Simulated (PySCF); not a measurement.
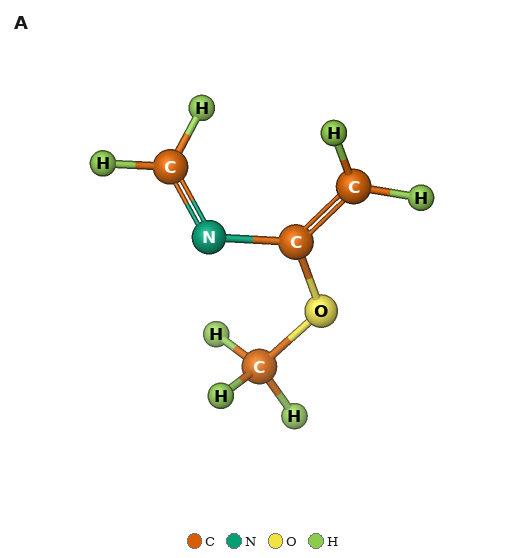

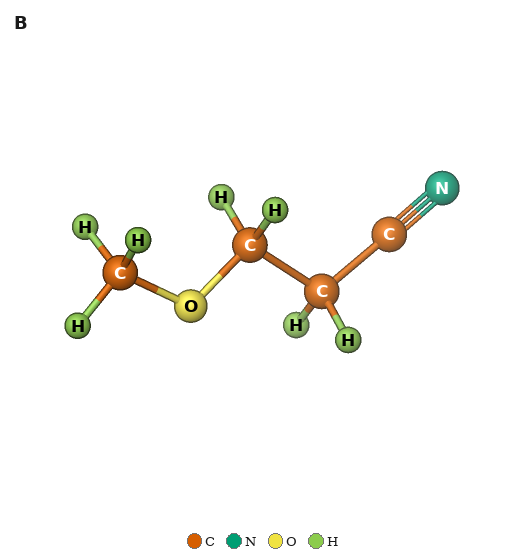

2 stationary structures of one formula. Geometries: PBE0-D3(BJ)/def2-SVP. Electronic energies: PBE0-D3(BJ)/def2-SVP (PySCF 2.14.0), without zero-point energy. No frequency run is at hand to confirm each as a minimum. Each is one conformer, not always the lowest.

> Are they conformers, stereoisomers or constitutional isomers?

They are constitutional isomers of C4H7NO: A `C=NC(=C)OC`, B `COCCC#N`.

> Which structure is the most stable?

B is lowest; A lies 73.1 kJ/mol above it.

Run times: of two timed runs behind this (PBE0-D3(BJ)/def2-SVP geometry optimisation; inputs of 13 atoms), the shorter took 18 s of wall time and the longer 38 s, on one thread (processor not recorded).
